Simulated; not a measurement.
# Single-point calculation of GdTl₃

- system: GdTl₃ (Pm-3m, 4 atoms in the cell)
- method: DFT PBE+U, scalar-relativistic, plane waves, PAW, Ueff = 6 eV on Gd f, spin-polarised

It belongs to a series of runs on one base structure; here: from atoms, wider search. Figures and captions count atoms from 1; the log counts them from 0 in places.

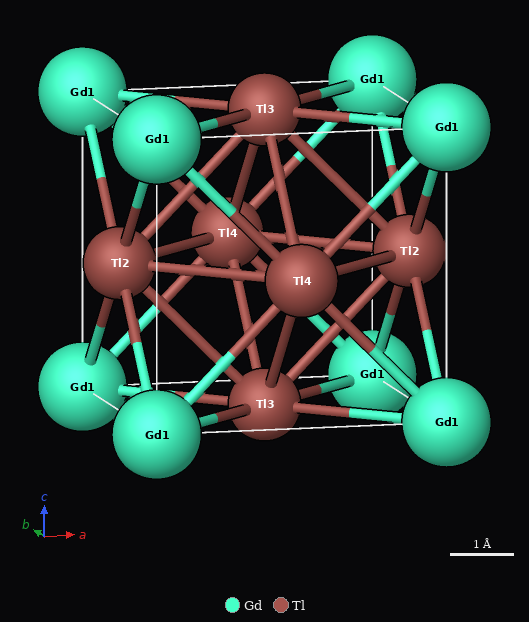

Fig. 1: The structure as given in the input (ball-and-stick view of the cell of the calculation, seen slightly off an axis; atoms are numbered from 1 in the order of the input). An atom can appear more than once, as a periodic image. Near neighbours in the periodic cell (some may lie outside the picture): Gd has 12 Tl at 3.40 Å; Tl has 4 Gd at 3.40 Å and 8 Tl at 3.40 Å.

Input file
```yaml
crystal:
  lattice:
    - [4.8035281308, 0.0, 0.0]
    - [0.0, 4.8035281308, 0.0]
    - [0.0, 0.0, 4.8035281308]
  atoms:
    - { symbol: Gd, position: [0.0, 0.0, 0.0], spin: 7.9 }
    - { symbol: Tl, position: [0.0, 0.5, 0.5] }
    - { symbol: Tl, position: [0.5, 0.5, 0.0] }
    - { symbol: Tl, position: [0.5, 0.0, 0.5] }
basis:
  ecutwfc: 420
  ecutrho_ratio: 4
kpoints:
  mp_grid: { grid: [4, 4, 4] }
hamiltonian:
  xc: pbe
  hubbard: { sites: [{ species: Gd, l: f, u_eff: 6.0 }] }
scf:
  occupations: { method: gaussian, width: 0.05 }
  lower_state_search: standard
output:
  forces: true
  stress: true
  eigenvalues: true
  populations: true
  hubbard: { sites: [{ species: Gd, l: f }] }
magnetization:
  spin_polarized: true
```

Command:
```bash
dft run input.yaml --threads 2 --pin off --max-ram 2662MiB --backend cpu --events-out ev --progress --plain --runs-dir out
```

The program's output
```
Warning: where an SCF of this run starts from atoms to list the orders of its open shells, Gd (site 0, from 0) starts with 6.64 μB on its 4f shell and 0.64 μB on its 5d shell, in the place of the 7.90 μB that the deck gives it: its open shells can hold no more by Hund's first rule. To start from spheres of the given moment, type scf.initial_density.shell_occupations: []
Gd: projections on atomic orbitals take those of the free atom [Kr 4d10] 4f7 5s2 5p6 5d1 6s2, of charge +0.00 (hamiltonian.pseudopotentials.projection_atoms); the dataset's partial waves leave at most 2.5e-4 of an orbital's norm unspanned inside its sphere
Tl: projections on atomic orbitals take those of the free atom [Xe 4f14] 5d10 6s2 6p1, of charge +0.00 (hamiltonian.pseudopotentials.projection_atoms); the dataset's partial waves leave at most 3.0e-5 of an orbital's norm unspanned inside its sphere
Engine: dft, aarch64-unknown-linux-gnu
Pseudopotentials: kind: paw
Pseudopotential: Gd, paw, valence charge 18, recommended cutoff 420 eV (normal), Gd.paw
Pseudopotential: Tl, paw, valence charge 13, recommended cutoff 420 eV (normal), Tl.paw
Functional definition: PBE
  parameter kappa = 0.804
  parameter beta = 0.06672455060314922
  exchange = pbe_x(kappa = kappa, mu = beta*pi^2/3)
  correlation = pbe_c(beta = beta)
Crystal: 4 atoms, lattice volume = 110.836 Å³
Basis set: ecut = 420 eV, 2109 PW (Γ), exchange–correlation on 72×72×72 points (8 copies of the dense FFT grid, shifted against one another)
Bands: 39, of which v1, the nominal top of the filled ones, is band 29 counted from 1 (28 counted from 0)
Symmetry: 48 space group operations
Space group: Pm-3m (ITA 221), of the structure as read, at distance tolerance 4.8e-5 Å
Magnetic group: BNS 221.92 (UNI 1594), of the structure as read, at distance tolerance 4.8e-5 Å
k-points: 10 of 64
Non-local potential: Gd, projectors of the file, l = 0: 3, l = 1: 2, l = 2: 2, l = 3: 3
Non-local potential: Tl, projectors of the file, l = 0: 2, l = 1: 2, l = 2: 2, l = 3: 1
PAW form: soft (Blöchl's): semilocal exchange-correlation on the pseudo side does not see the compensation charge
PAW one-centre angular grid: Gd, 590 points (default); XC on 64 Gauss nodes
PAW one-centre angular grid: Tl, 590 points (default); XC on 64 Gauss nodes
Initial density: superposition of atomic densities (chi_scale 0.1, normalization cell)
Starting moments: Σ|m| = 7.9 μB on 1 of 4 sites
Initial wavefunctions: pseudopotential atomic-orbital guess
Functional: x = pbe(κ = 0.804, μ = 0.2195149727645171), c = pbe(β = 0.06672455060314922)
iter 1 solved again at ethr=1.90e-3 eV; its pass at ethr=3.10e-3 eV (dr2=1.08e0 eV) is discarded
SCF iter   1: F=—  HF=-43664.843255 eV  |F-HF|=—  |Δ(HF+E_count)|=         —  Δρ=2.95e-2 (↑1.18e-2 ↓2.95e-2)  dr2=1.09e0  dr2_m=2.86e-1  M=7.013 μB ∫|m|=7.248 μB  β_m=0.30  ethr=1.90e-3  ⟨swp⟩=1.0  Hψ=3888  notcnv=0
Mixer restart at iter 1: flushing history
preconditioner: auto → Kerker (q_TF=auto, 2.442 Å⁻¹)  [metal: Δε(μ)=0.031 eV  Ē_g=12.443 eV  σ=0.050 eV  W_gap=0.33  n_scr=26 (ndim 8)  ℏωp=26.2 eV  f_vac=0.000  D(μ)=4.97/eV (n_scr^D=32)]
spin=Collinear: Kerker preconditioning applied to the charge; magnetization (m = ρ↑ − ρ↓) channel mixes plain (no charge-response kernel on spin).
SCF iter   2: F=—  HF=-43665.087463 eV  |F-HF|=—  |Δ(HF+E_count)|=   2.44e-1  Δρ=2.38e-2 (↑9.55e-3 ↓2.38e-2)  dr2=6.43e-1  dr2_m=2.03e-1  M=7.024 μB ∫|m|=7.261 μB  β_m=0.52  ethr=1.90e-3  ⟨swp⟩=2.5  Hψ=1114  notcnv=0
SCF iter   3: F=—  HF=-43665.618779 eV  |F-HF|=—  |Δ(HF+E_count)|=   5.31e-1  Δρ=4.43e-3 (↑2.50e-3 ↓4.43e-3)  dr2=6.44e-2  dr2_m=1.97e-3  M=7.109 μB ∫|m|=7.247 μB  β_m=0.59  ethr=1.13e-3  ⟨swp⟩=2.7  Hψ=1780  notcnv=0  defer=15
SCF iter   4: F=—  HF=-43665.601609 eV  |F-HF|=—  |Δ(HF+E_count)|=   1.72e-2  Δρ=1.40e-3 (↑1.24e-3 ↓1.40e-3)  dr2=8.56e-3  dr2_m=2.79e-4  M=7.127 μB ∫|m|=7.253 μB  β_m=0.74  ethr=1.13e-4  ⟨swp⟩=3.0  Hψ=1739  notcnv=0  defer=16
SCF iter   5: F=—  HF=-43665.606891 eV  |F-HF|=—  |Δ(HF+E_count)|=   5.28e-3  Δρ=6.45e-4 (↑6.05e-4 ↓6.45e-4)  dr2=3.44e-3  dr2_m=6.75e-6  M=7.133 μB ∫|m|=7.251 μB  β_m=0.87  ethr=1.50e-5  ⟨swp⟩=2.4  Hψ=1449  notcnv=0  defer=16
SCF iter   6: F=—  HF=-43665.606144 eV  |F-HF|=—  |Δ(HF+E_count)|=   7.47e-4  Δρ=2.12e-4 (↑2.12e-4 ↓2.11e-4)  dr2=4.04e-4  dr2_m=1.14e-7  M=7.137 μB ∫|m|=7.253 μB  β_m=0.92  ethr=6.04e-6  ⟨swp⟩=2.1  Hψ=1476  notcnv=0  defer=16
SCF iter   7: F=—  HF=-43665.606071 eV  |F-HF|=—  |Δ(HF+E_count)|=   7.31e-5  Δρ=8.03e-5 (↑5.86e-5 ↓8.03e-5)  dr2=4.51e-5  dr2_m=9.90e-7  M=7.136 μB ∫|m|=7.251 μB  β_m=0.96  ethr=7.08e-7  ⟨swp⟩=2.0  Hψ=1203  notcnv=0  defer=16
SCF iter   8: F=—  HF=-43665.606073 eV  |F-HF|=—  |Δ(HF+E_count)|=   1.90e-6  Δρ=1.63e-5 (↑1.45e-5 ↓1.63e-5)  dr2=1.28e-6  dr2_m=3.46e-8  M=7.135 μB ∫|m|=7.250 μB  β_m=0.98  ethr=7.91e-8  ⟨swp⟩=2.0  Hψ=1346  notcnv=0  defer=16
SCF iter   9: F=—  HF=-43665.606073 eV  |F-HF|=—  |Δ(HF+E_count)|=   5.35e-7  Δρ=4.94e-6 (↑4.32e-6 ↓4.94e-6)  dr2=9.42e-8  dr2_m=4.79e-9  M=7.134 μB ∫|m|=7.250 μB  β_m=0.99  ethr=2.24e-9  ⟨swp⟩=2.0  Hψ=1349  notcnv=0  defer=16
SCF iter  10: F=-43665.606073 eV  HF=-43665.606073 eV  |F-HF|=9.97e-10  |Δ(HF+E_count)|=   7.45e-8  Δρ=6.19e-7 (↑6.19e-7 ↓5.08e-7)  dr2=1.21e-9  dr2_m=4.77e-11  M=7.134 μB ∫|m|=7.250 μB  ethr=1.65e-10  ⟨swp⟩=6.8  Hψ=3344  notcnv=0
SCF 1 converged in 10 iterations: F = -43665.606073 eV  dr2 = 1.21e-9
  greatest PAW one-centre occupation: 0.998 electrons in one spin orbital (limit 2), on the Gd atom at site 0 (counted from 0), in its partial waves of l = 0
```

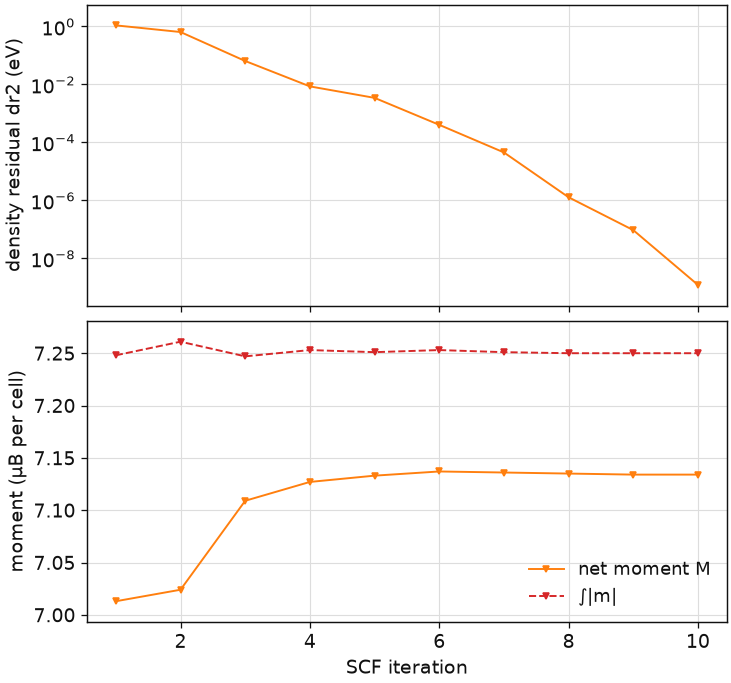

Fig. 2: Convergence of the self-consistent field: density residual dr2 and magnetic moment against the SCF iteration. The residual falls at every step. The net moment goes from 7.0 to 7.1 μB per cell.

```
SCF converged after 10 iterations
Magnetization: 7.1344 μB (32.0672 up, 24.9328 down)
Absolute magnetization: 7.2514 μB (∫|ρ↑−ρ↓|, with the PAW one-centre terms)
Spin contamination: 0.0228 ħ² per cell (⟨S²⟩ above its minimum at these occupations)
Per-site moments (μB) at R_I (Å): [(7.125087475655724, 1.4011005173999713), (-0.010446983897779037, 1.4011005173999713), (-0.010446983897779838, 1.4011005173999713), (-0.010446983897778187, 1.4011005173999713)]
Free energy (F): -43665.606073 eV
Harris-Foulkes:  -43665.606073 eV  (|F-HF|=9.97e-10)
Internal energy: -43665.600867 eV  (E = F + TS)
E sigma→0 (E₀):  -43665.603470 eV
Entropy (-TS):   -0.005206 eV (-1.302 meV/atom)
Fermi energy:    12.141285 eV
--- Per-component energies (eV) ---
  E_band       = 10.737241
  E_kinetic    = 1407.587608
  E_local      = -4582.550721  (includes V_loc(G=0)·N_el)
  E_nonlocal   = 1235.290790
  E_hartree    = 1788.115722
  E_xc         = -925.616803
  E_vxc        = -680.240600  (∫ρ·V_xc dr)
  E_hubbard    = 0.049191  (on-site DFT+U / exact-exchange correction)
  E_vhub       = -20.934584  (the Hubbard potential's part of the band-sum identity)
  E_paw        = -36943.268325  (= ΣΔE_a)
  E_vpaw       = -924.647249  (= ΣTr[D̂ρ^β])
  E_aug_tail   = 0.000103  (compensation charges beyond the density's cutoff)
  E_ewald      = -5645.208433
  E_smearing   = -0.005206  (= −TS)
  E_closure    = 0.000000  (closes the sum)
  Σ components = -43665.606073   (vs F -43665.606073, Δ=0.00e0)
--- Forces (eV/Å), atoms counted from 1 ---
  atom   1  Gd    -0.00000000     0.00000000    -0.00000000
  atom   2  Tl     0.00000000    -0.00000000    -0.00000000
  atom   3  Tl     0.00000000    -0.00000000    -0.00000000
  atom   4  Tl     0.00000000    -0.00000000    -0.00000000
  max |Σ_I F_I| component: 2.08e-28 eV/Å
--- Stress (GPa, compression-positive) ---
        0.030442       0.000000       0.000000
        0.000000       0.030442      -0.000000
        0.000000       0.000000       0.030442
  P = ⅓ Tr σ = 0.0304 GPa (0.304 kbar)
--- Band table (eV; the first three rows and the last of 20) ---
  k-point 0 ↑: bands = ["-34.1261", "-11.4429", "-11.4429", "-11.4429", "0.1160", "0.1359", "0.1359", "0.1359", "0.3444", "0.3444", "0.6040", "0.6040", "0.6040", "0.7781", "0.7781", "0.9729", "1.0367", "1.0367", "1.0367", "2.3637", "3.1323", "3.1323", "3.1323", "3.1387", "3.1387", "3.1387", "3.1401", "7.9570", "7.9570", "10.8055", "10.8055", "10.8055", "13.7555", "13.7555", "13.7555", "14.2266", "14.2266", "14.9625", "15.8974"]
  k-point 1 ↑: bands = ["-34.1259", "-11.4560", "-11.4435", "-11.4435", "0.1624", "0.2066", "0.2442", "0.2442", "0.3773", "0.4337", "0.5754", "0.6140", "0.6140", "0.7072", "0.7770", "0.8928", "0.8928", "0.9072", "1.0367", "2.8256", "3.1315", "3.1374", "3.1374", "3.1419", "3.1424", "3.1433", "3.1433", "6.3948", "8.2040", "10.8159", "10.8159", "11.7806", "12.3084", "13.5079", "13.5079", "13.7361", "14.4107", "16.5288", "16.5288"]
  k-point 2 ↑: bands = ["-34.1257", "-11.4690", "-11.4441", "-11.4441", "0.1931", "0.3335", "0.4312", "0.4682", "0.4682", "0.5425", "0.5725", "0.5729", "0.5729", "0.5758", "0.6854", "0.6854", "0.7494", "0.8186", "1.0368", "3.1302", "3.1307", "3.1401", "3.1401", "3.1448", "3.1503", "3.1503", "3.9043", "4.6384", "8.5720", "10.7465", "10.7465", "11.1186", "12.7650", "13.7169", "13.7987", "13.7987", "14.5248", "14.9733", "15.7458"]
  k-point 9 ↓: bands = ["-30.9966", "-9.1812", "-9.1812", "-9.1812", "0.2540", "0.2593", "0.2593", "0.2593", "0.4123", "0.4123", "0.4123", "0.6515", "0.6515", "0.6515", "0.6850", "0.6850", "0.9746", "0.9746", "0.9746", "6.2136", "6.2136", "6.2136", "8.9164", "10.1323", "10.1323", "10.1323", "14.3918", "14.3918", "14.3918", "14.4210", "14.4210", "14.4210", "14.4356", "14.4753", "15.2849", "15.2849", "16.1582", "16.1582", "16.1582"]
Occupation matrices written to [file]
--- Löwdin populations: 4 sites ---
  site symbol       q [e]    m [muB]
     0     Gd     17.4763     7.2073
     1     Tl     13.1541    -0.0248
     2     Tl     13.1541    -0.0248
     3     Tl     13.1541    -0.0248
  spilling = 0.001079 (of n_electrons = 57.000000)
--- Occupation matrices: 1 shell (run DFT+U table (all-electron-ortho-atomic); ε = 7.09e-5) ---
  Gd0 f_4F: site group Oh (m-3m)
  Gd0 f_4F up     Tr n = 6.9973  λ = 0.999 0.999 0.999 1.000 1.000 1.000 1.000  [3× z(x2-y2) 0.33 (T2u 1.00) T2u(1.00) | 4× z3 0.25 (T1u 0.75) T1u(0.75)]
  Gd0 f_4F dn     Tr n = 0.0137  λ = 0.001 0.002 0.002 0.002 0.002 0.002 0.002  [xyz 1.00 (A2u 1.00) A2u(1.00) | 3× z3 0.33 (T1u 1.00) T1u(1.00) | 3× z(x2-y2) 0.33 (T2u 1.00) T2u(1.00)]
  Tr n, λ and their labels are of the run-group-symmetrised matrices; stabiliser: 48 of 96 elements of G0×{1,Θ} (closed), max defect 4.0e-15 at τ = 1.5e-5
```

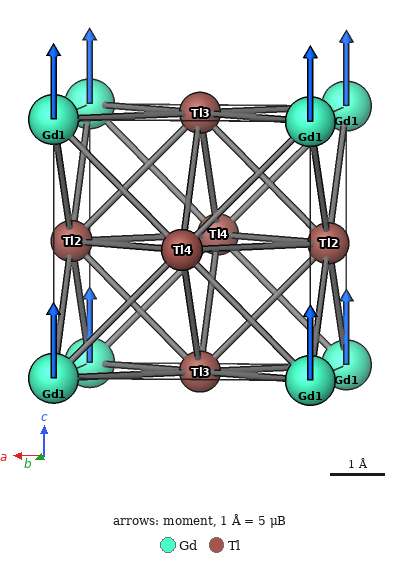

Fig. 3: Magnetic moments of the sites as blue arrows (ball-and-stick view of the cell of the calculation, seen at an oblique angle; atoms are numbered from 1 in the order of the input); small moments hardly show. The run is collinear, so the axis drawn is arbitrary. Site moments: Gd1 (7.13 μB). They are counted near the atoms and needn't add up to the moment of the cell.

Summary

- outcome: converged
- space group (tolerance 0.01 Å): Pm-3m (221)
- electrons treated: 57
- free energy: −43665.6061 eV
- Fermi energy: 12.141 eV
- gap on the k-point mesh: none (metallic)
- net moment of the cell: 7.13 μB
- integrated absolute moment: 7.25 μB
- pressure: 0.03 GPa
- largest force (length of the vector): under 0.001 eV/Å
- hardware: 2 threads of Arm Neoverse V2, 24 GiB of memory available, shared host
- wall time: 5.4 s (CPU time 10 s)
- peak memory: 0.47 GiB

Remarks

DFT+U on an f shell has many self-consistent states, and spin–orbit coupling is left out here.
